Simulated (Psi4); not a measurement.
**Molecular dynamics of SiH$_{2}$F$_{2}$ (part 1 of 2)**

The run: molecular dynamics of SiH$_{2}$F$_{2}$, SMILES F[SiH2]F. Method and program: CAM-B3LYP/6-31G**, RKS, dispersion D3(BJ) (Psi4 1.11).

The geometry comes from this level: PBE0-D4/def2-TZVP (4 decimals).

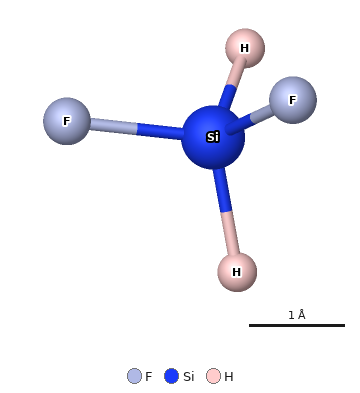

Fig. 1: The starting structure (ball-and-stick view, seen at a tilt). Bond lengths as drawn: F–Si 1.59 Å and H–Si 1.47 Å.

The input (run.py)
```python
import numpy as np
from ase.calculators.psi4 import Psi4
from ase.io import read
from ase import units
from ase.md.velocitydistribution import MaxwellBoltzmannDistribution, Stationary
from ase.md.verlet import VelocityVerlet

a = read('f2h2si.sdf')
calc = Psi4(atoms=a, method='cam-b3lyp-d3(bj)', basis='6-31G**', memory='1600MB', num_threads=1, charge=0, multiplicity=1, label='calc', reference='rks')
a.calc = calc

MaxwellBoltzmannDistribution(a, temperature_K=1000.0, rng=np.random.default_rng(265))
Stationary(a)
dyn = VelocityVerlet(a, 0.25 * units.fs)
def show():
    ep, ek = a.get_potential_energy(), a.get_kinetic_energy()
    print(f'step {dyn.nsteps:3d}  Epot {ep:14.6f}  Ekin {ek:9.6f}  Etot {ep + ek:14.6f} eV  T {a.get_temperature():7.1f} K')
dyn.attach(show)
dyn.run(40)
```

File f2h2si.sdf
```

     RDKit          3D

  5  4  0  0  0  0  0  0  0  0999 V2000
   -1.0790    0.5382    0.9807 F   0  0  0  0  0  0  0  0  0  0  0  0
   -0.0052   -0.0005   -0.0541 Si  0  0  0  0  0  4  0  0  0  0  0  0
    1.2476   -0.5206    0.7669 F   0  0  0  0  0  0  0  0  0  0  0  0
   -0.5905   -1.1387   -0.7863 H   0  0  0  0  0  0  0  0  0  0  0  0
    0.4271    1.1217   -0.9073 H   0  0  0  0  0  0  0  0  0  0  0  0
  2  1  1  0
  3  2  1  0
  4  2  1  0
  5  2  1  0
M  END
$$$$
```

Launch command:
```bash
python run.py
```

What the program printed
```
gradient() will perform analytic gradient computation.

   => Loading Basis Set <=

    Name: 6-31G**
    Role: ORBITAL
    Keyword: BASIS

   => CAM-B3LYP-D3(BJ): Empirical Dispersion <=

        s6 =       1.000000
        s8 =       2.067400
        a1 =       0.370800
        a2 =       5.474300

         ---------------------------------------------------------
                                   SCF
                              RKS Reference
                        1 Threads,   1525 MiB Core
         ---------------------------------------------------------

  ==> Geometry <==

    Molecular point group: c1
    Full point group: C1

    Geometry (in Angstrom), charge = 0, multiplicity = 1:

       Center              X                  Y                   Z               Mass
    ------------   -----------------  -----------------  -----------------  -----------------
         F           -1.145867795871     0.547967368893     0.507439916760    18.998403162730
         SI          -0.074713265841    -0.027309418660    -0.472381259220    27.976926534650
         F            1.271365977944    -0.519773324679     0.302800981021    18.998403162730
         H           -0.708924710766    -1.092512072070    -1.137822348039     1.007825032230
         H            0.417190034386     1.319130555902    -1.022778331436     1.007825032230

  Running in c1 symmetry.

  Rotational constants: A =      0.89902  B =      0.23967  C =      0.20559 [cm^-1]
  Rotational constants: A =  26951.89065  B =   7185.12792  C =   6163.39990 [MHz]
  Nuclear repulsion =  118.005523903616492

  Charge       = 0
  Multiplicity = 1
  Electrons    = 34
  Nalpha       = 17
  Nbeta        = 17

  ==> Algorithm <==

  SCF Algorithm Type is DF.
  DIIS enabled.
  MOM disabled.
  Fractional occupation disabled.
  Guess Type is SAD.
  Energy threshold   = 1.00e-08
  Density threshold  = 1.00e-08
  Integral threshold = 1.00e-12

  ==> Primary Basis <==

  Basis Set: 6-31G**
    Blend: 6-31G**
    Number of shells: 26
    Number of basis functions: 59
    Number of Cartesian functions: 59
    Spherical Harmonics?: false
    Max angular momentum: 2

  ==> DFT Potential <==

   => LibXC <=

    Version 7.1.2

   => Composite Functional: CAM-B3LYP-D3BJ2B <=

    CAM-B3LYP-d3bj2b Hyb-GGA Exchange-Correlation Functional

    Deriv               =              1
    GGA                 =           TRUE
    Meta                =          FALSE

    Exchange Hybrid     =           TRUE
    MP2 Hybrid          =          FALSE

   => Exchange Functionals <=

    0.3500         Becke 88 [omega = 0.3300]
    0.4600   Short-range recipe for B88 functional - erf [omega = 0.3300]

   => Exact (HF) Exchange <=

    0.4600            HF,LR [omega = 0.3300]
    0.1900               HF

   => Correlation Functionals <=

    0.1900   Vosko, Wilk & Nusair (VWN5)
    0.8100   Lee, Yang & Parr

   => LibXC Density Thresholds  <==

    XC_HYB_GGA_XC_CAM_B3LYP:  1.00E-14

   => Molecular Quadrature <=

    Radial Scheme          =       TREUTLER
    Pruning Scheme         =           NONE
    Nuclear Scheme         =       TREUTLER

    Blocking Scheme        =         OCTREE
    BS radius alpha        =              1
    Pruning alpha          =              1
    Radial Points          =             75
    Spherical Points       =            302
    Total Points           =         109193
    Total Blocks           =            873
    Max Points             =            256
    Max Functions          =             58
    Weights Tolerance      =       1.00E-15

   => Loading Basis Set <=

    Name: (6-31G** AUX)
    Role: JKFIT
    Keyword: DF_BASIS_SCF

  ==> Integral Setup <==

  DFHelper Memory: AOs need 0.028 GiB; user supplied 0.955 GiB.
  SCF_SUBTYPE=INCORE selected. In-core MEM_DF algorithm will be used.
  Using in-core AOs.

  ==> MemDFJK: Density-Fitted J/K Matrices <==

    J tasked:                   Yes
    K tasked:                   Yes
    wK tasked:                  Yes
    Omega:                3.300E-01
    Memory [MiB]:               977
    Algorithm:                 Core
    Schwarz Cutoff:           1E-12
    Mask sparsity (%):       0.4022
    Fitting Condition:        1E-10

   => Auxiliary Basis Set <=

  Basis Set: (6-31G** AUX)
    Blend: CC-PVDZ-JKFIT
    Number of shells: 102
    Number of basis functions: 342
    Number of Cartesian functions: 342
    Spherical Harmonics?: false
    Max angular momentum: 3

  Cached 100.0% of DFT collocation blocks in 0.163 [GiB].

  Minimum eigenvalue in the overlap matrix is 6.0110415759E-03.
  Reciprocal condition number of the overlap matrix is 1.1149938679E-03.
    Using symmetric orthogonalization.

  ==> Pre-Iterations <==

  SCF Guess: Superposition of Atomic Densities via on-the-fly atomic UHF (no occupation information).

   -------------------------
    Irrep   Nso     Nmo
   -------------------------
     A         59      59
   -------------------------
    Total      59      59
   -------------------------

  ==> Iterations <==

                           Total Energy        Delta E     RMS |[F,P]|

   @DF-RKS iter SAD:  -489.81003812335814   -4.89810e+02   0.00000e+00
   @DF-RKS iter   1:  -490.34717404631357   -5.37136e-01   8.10691e-03 DIIS/ADIIS
   @DF-RKS iter   2:  -490.31391602840199    3.32580e-02   1.01663e-02 DIIS/ADIIS
   @DF-RKS iter   3:  -490.41931733984535   -1.05401e-01   2.40677e-04 DIIS/ADIIS
   @DF-RKS iter   4:  -490.41938948306483   -7.21432e-05   1.41653e-04 DIIS/ADIIS
   @DF-RKS iter   5:  -490.41940905030486   -1.95672e-05   5.82420e-05 DIIS
   @DF-RKS iter   6:  -490.41941277634936   -3.72604e-06   4.71238e-06 DIIS
   @DF-RKS iter   7:  -490.41941281986550   -4.35161e-08   6.82057e-07 DIIS
   @DF-RKS iter   8:  -490.41941282106535   -1.19985e-09   9.68009e-08 DIIS
   @DF-RKS iter   9:  -490.41941282109269   -2.73417e-11   1.41862e-08 DIIS
   @DF-RKS iter  10:  -490.41941282109315   -4.54747e-13   2.39209e-09 DIIS
  Energy and wave function converged.

  ==> Post-Iterations <==

   Electrons on quadrature grid:
      Ntotal   =   34.0000932170 ; deviation = 9.322e-05

    Orbital Energies [Eh]
    ---------------------

    Doubly Occupied:

       1A    -66.281660     2A    -24.768937     3A    -24.763760
       4A     -5.426282     5A     -3.787470     6A     -3.786613
       7A     -3.782385     8A     -1.277363     9A     -1.251149
      10A     -0.650876    11A     -0.556478    12A     -0.546852
      13A     -0.536302    14A     -0.491213    15A     -0.483087
      16A     -0.472806    17A     -0.401199

    Virtual:

      18A      0.056978    19A      0.070008    20A      0.140366
      21A      0.183437    22A      0.219529    23A      0.270604
      24A      0.354031    25A      0.378238    26A      0.632127
      27A      0.662720    28A      0.692237    29A      0.774104
      30A      0.974697    31A      1.080056    32A      1.166809
      33A      1.263628    34A      1.299916    35A      1.309183
      36A      1.356475    37A      1.380372    38A      1.434118
      39A      1.570533    40A      1.742797    41A      1.884501
      42A      1.892643    43A      1.897314    44A      1.905690
      45A      1.913134    46A      1.956528    47A      1.990531
      48A      2.161266    49A      2.218167    50A      2.243643
      51A      2.322515    52A      2.387519    53A      2.653417
      54A      2.802560    55A      2.938684    56A      3.038984
      57A      3.114227    58A      4.003407    59A      4.397790

    Final Occupation by Irrep:
              A
    DOCC [    17 ]
    NA   [    17 ]
    NB   [    17 ]

  @DF-RKS Final Energy:  -490.41941282109315

   => Energetics <=

    Nuclear Repulsion Energy =            118.0055239036164920
    One-Electron Energy =                -916.2050958018581923
    Two-Electron Energy =                 339.8574100190066929
    DFT Exchange-Correlation Energy =     -32.0757413514611542
    Empirical Dispersion Energy =          -0.0015095903969447
    VV10 Nonlocal Energy =                  0.0000000000000000
    Total Energy =                       -490.4194128210931467

Computation Completed

Properties will be evaluated at   0.000000,   0.000000,   0.000000 [a0]

Properties computed using the SCF density matrix

 Multipole Moments:

 ------------------------------------------------------------------------------------
     Multipole            Electronic (a.u.)      Nuclear  (a.u.)        Total (a.u.)
 ------------------------------------------------------------------------------------

 L = 1.  Multiply by 2.5417464519 to convert [e a0] to [Debye]
 Dipole X            :          0.1894817           -0.3935104           -0.2040287
 Dipole Y            :         -0.4120560            0.1852556           -0.2268005
 Dipole Z            :          2.1386882           -2.8001399           -0.6614517
 Magnitude           :                                                    0.7284123

 ------------------------------------------------------------------------------------

	total time  =          2 seconds =       0.03 minutes

         ------------------------------------------------------------
                                   SCF GRAD
         ------------------------------------------------------------

  ==> Geometry <==

    Molecular point group: c1
    Full point group: C1

    Geometry (in Angstrom), charge = 0, multiplicity = 1:

       Center              X                  Y                   Z               Mass
    ------------   -----------------  -----------------  -----------------  -----------------
         F           -1.145867795871     0.547967368893     0.507439916760    18.998403162730
         SI          -0.074713265841    -0.027309418660    -0.472381259220    27.976926534650
         F            1.271365977944    -0.519773324679     0.302800981021    18.998403162730
         H           -0.708924710766    -1.092512072070    -1.137822348039     1.007825032230
         H            0.417190034386     1.319130555902    -1.022778331436     1.007825032230

  Nuclear repulsion =  118.005523903616478

  ==> Basis Set <==

  Basis Set: 6-31G**
    Blend: 6-31G**
    Number of shells: 26
    Number of basis functions: 59
    Number of Cartesian functions: 59
    Spherical Harmonics?: false
    Max angular momentum: 2

  ==> DFJKGrad: Density-Fitted SCF Gradients <==

    Gradient:                    1
    J tasked:                  Yes
    K tasked:                  Yes
    wK tasked:                 Yes
    Omega:               3.300E-01
    Integrals threads:           1
    Memory [MiB]:             1144
    Schwarz Cutoff:          1E-12
    Fitting Condition:       1E-10

   => Auxiliary Basis Set <=

  Basis Set: (6-31G** AUX)
    Blend: CC-PVDZ-JKFIT
    Number of shells: 102
    Number of basis functions: 342
    Number of Cartesian functions: 342
    Spherical Harmonics?: false
    Max angular momentum: 3

  ==> DFT Potential <==

   => LibXC <=

    Version 7.1.2

   => Composite Functional: CAM-B3LYP-D3BJ2B <=

    CAM-B3LYP-d3bj2b Hyb-GGA Exchange-Correlation Functional

    Deriv               =              1
    GGA                 =           TRUE
    Meta                =          FALSE

    Exchange Hybrid     =           TRUE
    MP2 Hybrid          =          FALSE

   => Exchange Functionals <=

    0.3500         Becke 88 [omega = 0.3300]
    0.4600   Short-range recipe for B88 functional - erf [omega = 0.3300]

   => Exact (HF) Exchange <=

    0.4600            HF,LR [omega = 0.3300]
    0.1900               HF

   => Correlation Functionals <=

    0.1900   Vosko, Wilk & Nusair (VWN5)
    0.8100   Lee, Yang & Parr

   => LibXC Density Thresholds  <==

    XC_HYB_GGA_XC_CAM_B3LYP:  1.00E-14

   => Molecular Quadrature <=

    Radial Scheme          =       TREUTLER
    Pruning Scheme         =           NONE
    Nuclear Scheme         =       TREUTLER

    Blocking Scheme        =         OCTREE
    BS radius alpha        =              1
    Pruning alpha          =              1
    Radial Points          =             75
    Spherical Points       =            302
    Total Points           =         109193
    Total Blocks           =            873
    Max Points             =            256
    Max Functions          =             58
    Weights Tolerance      =       1.00E-15

  -Total Gradient:
     Atom            X                  Y                   Z
    ------   -----------------  -----------------  -----------------
       1        0.021918777536    -0.000581144064    -0.024863181552
       2       -0.057115783697    -0.047289424811    -0.015539172764
       3        0.022797534623     0.003178973778     0.008568401694
       4        0.006274356665     0.021198414438     0.020410937932
       5        0.006037453604     0.023220713332     0.011784000136

	total time  =          1 seconds =       0.02 minutes
```

Standard output
```
step   0  Epot  -13345.374989  Ekin  0.484880  Etot  -13344.890108 eV  T   750.2 K
step   1  Epot  -13345.372241  Ekin  0.482135  Etot  -13344.890106 eV  T   746.0 K
step   2  Epot  -13345.366099  Ekin  0.476015  Etot  -13344.890084 eV  T   736.5 K
step   3  Epot  -13345.356815  Ekin  0.466776  Etot  -13344.890039 eV  T   722.2 K
step   4  Epot  -13345.344741  Ekin  0.454767  Etot  -13344.889974 eV  T   703.6 K
step   5  Epot  -13345.330305  Ekin  0.440414  Etot  -13344.889891 eV  T   681.4 K
step   6  Epot  -13345.313988  Ekin  0.424196  Etot  -13344.889791 eV  T   656.3 K
step   7  Epot  -13345.296300  Ekin  0.406622  Etot  -13344.889679 eV  T   629.2 K
step   8  Epot  -13345.277764  Ekin  0.388207  Etot  -13344.889556 eV  T   600.7 K
step   9  Epot  -13345.258883  Ekin  0.369455  Etot  -13344.889428 eV  T   571.6 K
step  10  Epot  -13345.240129  Ekin  0.350831  Etot  -13344.889298 eV  T   542.8 K
step  11  Epot  -13345.221923  Ekin  0.332752  Etot  -13344.889170 eV  T   514.9 K
step  12  Epot  -13345.204616  Ekin  0.315569  Etot  -13344.889048 eV  T   488.3 K
step  13  Epot  -13345.188490  Ekin  0.299557  Etot  -13344.888933 eV  T   463.5 K
step  14  Epot  -13345.173743  Ekin  0.284916  Etot  -13344.888828 eV  T   440.8 K
step  15  Epot  -13345.160497  Ekin  0.271762  Etot  -13344.888734 eV  T   420.5 K
step  16  Epot  -13345.148794  Ekin  0.260141  Etot  -13344.888653 eV  T   402.5 K
step  17  Epot  -13345.138610  Ekin  0.250024  Etot  -13344.888586 eV  T   386.9 K
step  18  Epot  -13345.129857  Ekin  0.241326  Etot  -13344.888532 eV  T   373.4 K
step  19  Epot  -13345.122401  Ekin  0.233910  Etot  -13344.888490 eV  T   361.9 K
step  20  Epot  -13345.116065  Ekin  0.227603  Etot  -13344.888461 eV  T   352.2 K
step  21  Epot  -13345.110647  Ekin  0.222202  Etot  -13344.888445 eV  T   343.8 K
step  22  Epot  -13345.105926  Ekin  0.217486  Etot  -13344.888440 eV  T   336.5 K
step  23  Epot  -13345.101672  Ekin  0.213227  Etot  -13344.888445 eV  T   329.9 K
step  24  Epot  -13345.097656  Ekin  0.209196  Etot  -13344.888460 eV  T   323.7 K
step  25  Epot  -13345.093655  Ekin  0.205172  Etot  -13344.888483 eV  T   317.5 K
step  26  Epot  -13345.089463  Ekin  0.200949  Etot  -13344.888514 eV  T   310.9 K
step  27  Epot  -13345.084893  Ekin  0.196342  Etot  -13344.888550 eV  T   303.8 K
step  28  Epot  -13345.079790  Ekin  0.191197  Etot  -13344.888594 eV  T   295.8 K
step  29  Epot  -13345.074033  Ekin  0.185394  Etot  -13344.888639 eV  T   286.9 K
step  30  Epot  -13345.067551  Ekin  0.178863  Etot  -13344.888688 eV  T   276.7 K
step  31  Epot  -13345.060321  Ekin  0.171584  Etot  -13344.888737 eV  T   265.5 K
step  32  Epot  -13345.052388  Ekin  0.163601  Etot  -13344.888786 eV  T   253.1 K
step  33  Epot  -13345.043863  Ekin  0.155030  Etot  -13344.888833 eV  T   239.9 K
step  34  Epot  -13345.034935  Ekin  0.146057  Etot  -13344.888879 eV  T   226.0 K
step  35  Epot  -13345.025867  Ekin  0.136946  Etot  -13344.888921 eV  T   211.9 K
step  36  Epot  -13345.016994  Ekin  0.128033  Etot  -13344.888961 eV  T   198.1 K
step  37  Epot  -13345.008714  Ekin  0.119716  Etot  -13344.888998 eV  T   185.2 K
step  38  Epot  -13345.001472  Ekin  0.112438  Etot  -13344.889034 eV  T   174.0 K
step  39  Epot  -13344.995732  Ekin  0.106662  Etot  -13344.889070 eV  T   165.0 K
step  40  Epot  -13344.991956  Ekin  0.102848  Etot  -13344.889108 eV  T   159.1 K
```

Trajectory as extended XYZ (Å, eV, eV/Å), 41 frames, from step=0 to step=40
```
5
Properties=species:S:1:pos:R:3:forces:R:3 step=0 energy=-13345.37510
F    -1.0790    0.5382    0.9807   -0.2227   0.1101   0.1780
Si   -0.0052   -0.0005   -0.0541   -0.0266  -0.0034  -0.2716
F     1.2476   -0.5206    0.7669    0.2531  -0.1065   0.1342
H    -0.5905   -1.1387   -0.7863    0.0055   0.0214  -0.0476
H     0.4271    1.1217   -0.9073   -0.0142  -0.0221  -0.0450
5
Properties=species:S:1:pos:R:3:forces:R:3 step=1 energy=-13345.37235
F    -1.0791    0.5384    0.9794   -0.2745   0.1182   0.2358
Si   -0.0061   -0.0007   -0.0535   -0.0363  -0.2146  -0.2590
F     1.2495   -0.5204    0.7664    0.1996  -0.1054   0.1062
H    -0.5988   -1.1464   -0.7863    0.0898   0.1615   0.0189
H     0.4267    1.1256   -0.8902    0.0159   0.0432  -0.1534
5
Properties=species:S:1:pos:R:3:forces:R:3 step=2 energy=-13345.36621
F    -1.0792    0.5387    0.9781   -0.3269   0.1260   0.2937
Si   -0.0070   -0.0009   -0.0529   -0.0430  -0.4197  -0.2441
F     1.2514   -0.5202    0.7660    0.1463  -0.1046   0.0785
H    -0.6071   -1.1541   -0.7863    0.1714   0.2951   0.0810
H     0.4264    1.1296   -0.8731    0.0463   0.1094  -0.2598
5
Properties=species:S:1:pos:R:3:forces:R:3 step=3 energy=-13345.35692
F    -1.0793    0.5390    0.9767   -0.3796   0.1335   0.3516
Si   -0.0079   -0.0011   -0.0523   -0.0458  -0.6160  -0.2273
F     1.2533   -0.5200    0.7655    0.0934  -0.1042   0.0512
H    -0.6153   -1.1615   -0.7862    0.2493   0.4211   0.1381
H     0.4261    1.1336   -0.8563    0.0766   0.1751  -0.3630
5
Properties=species:S:1:pos:R:3:forces:R:3 step=4 energy=-13345.34485
F    -1.0794    0.5392    0.9754   -0.4327   0.1407   0.4093
Si   -0.0089   -0.0013   -0.0517   -0.0438  -0.8012  -0.2095
F     1.2552   -0.5198    0.7650    0.0409  -0.1041   0.0243
H    -0.6233   -1.1687   -0.7861    0.3232   0.5387   0.1898
H     0.4258    1.1377   -0.8396    0.1061   0.2387  -0.4620
```

The Psi4 run behind this (5 atoms in its input) needed 1.8 min of wall time on one thread of Intel Xeon 6975P-C (Granite Rapids). The host was shared with other jobs.
